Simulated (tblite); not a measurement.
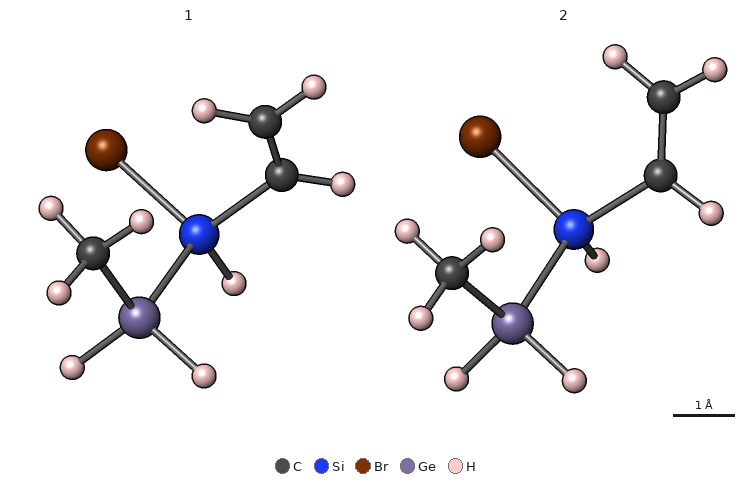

Two geometries of C$_{3}$H$_{9}$BrGeSi, drawn at one scale. One is the start of a relaxation, the other its converged end. The picture is a ball-and-stick view, seen from a free direction.

These are results of tblite, GFN2-xTB geometry optimisation, gas phase, not measurements. 

> Which of the two is the end point?

Structure 2 is the relaxed one. The atom that moves furthest after the best rigid fit is an H atom (1.54 Å). Largest moves by element: H 1.54 Å, C 0.75 Å, Br 0.58 Å, Si 0.19 Å, Ge 0.11 Å. Near-neighbour distances that change, for instance: Ge–H 1.559 → 1.510 Å, Ge–Si 2.304 → 2.343 Å, C–Ge 1.942 → 1.969 Å, C–H 1.109 → 1.088 Å. Among the angles between lasting bonds that change: Br–Si–H 109.7° → 103.2°, H–Ge–H 109.5° → 103.2°, Ge–Si–H 109.6° → 115.5°. Among other motions, groups turn about C–Si by about 55°. The energy falls by 20.3 kJ/mol in 115 geometry steps. Cost: 2.7 s on 1 thread of Intel(R) Xeon(R) Processor @ 2.50GHz, on a shared host.
